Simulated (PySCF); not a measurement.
Run report: CO, calculation of the molecule and its ions

- system: CO
- method: EOM-CCSD/pc-2, RHF, sfX2C (PySCF 2.14.0)

The geometry was optimised with r2SCANh/6-31G.

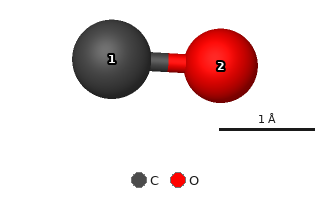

Fig. 1: The input geometry (ball-and-stick view, seen at a tilt; atoms are numbered from 1 in the order of the input).

**Input (job.py)**
```python
import numpy
from pyscf import gto, cc

mol = gto.M(
    atom=[
    ('C', (0.442198, -0.193393, 0.179054)),
    ('O', (-0.568043, 0.158192, -0.256315)),
],
    max_memory=1860,
    basis='pc-2',
    verbose=3,
)

mf = mol.RHF()
mf = mf.sfx2c1e()
mf.kernel()

mycc = cc.CCSD(mf, frozen=2)
mycc.kernel()
etot = mycc.e_tot
print('E(%s) = %.9f' % ('EOM-CCSD', etot))

e, vec = mycc.eaccsd(nroots=4)
roots = numpy.atleast_1d(e) * 27.211386
print('EOM-EA-CCSD roots (eV)')
for i, w in enumerate(roots, 1):
    print('%3d %10.4f' % (i, w))
```

Machine: 1 thread of Intel Xeon @ 2.50GHz (Skylake/Cascade Lake), 189 GiB of memory available, shared host.

Command:
```bash
OMP_NUM_THREADS=1 python job.py
```

**What the program printed**
```
converged SCF energy = -112.841196376618
E(CCSD) = -113.1945115249251  E_corr = -0.3533151483072957
E(EOM-CCSD) = -113.194511525
EOM-EA-CCSD roots (eV)
  1     2.2064
  2     2.2064
  3     5.4715
  4     7.5208
```

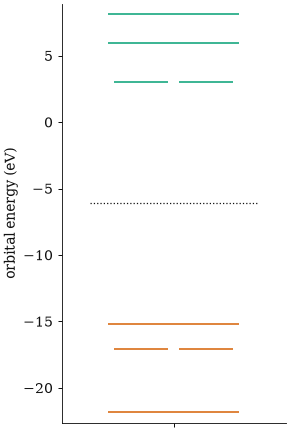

Fig. 2: Orbital energies near the frontier (SCF reference); the dotted line parts filled from empty levels, and levels within 0.02 eV of each other stand side by side. Highest filled −15.18 eV, lowest empty 3.05 eV, 18.23 eV apart.

**Key numbers**

```csv
quantity,value
outcome,converged
total energy,−113.194512 hartree
SCF energy,−112.841196 hartree
correlation energy,−0.353315 hartree
basis functions,60
T1 diagnostic,0.020
HOMO of the SCF reference,−15.18 eV
LUMO of the SCF reference,3.05 eV
wall time,16 s
peak memory,0.3 GiB
```

**Remarks**

The record of the run, not the program, notes: large T1 diagnostic.
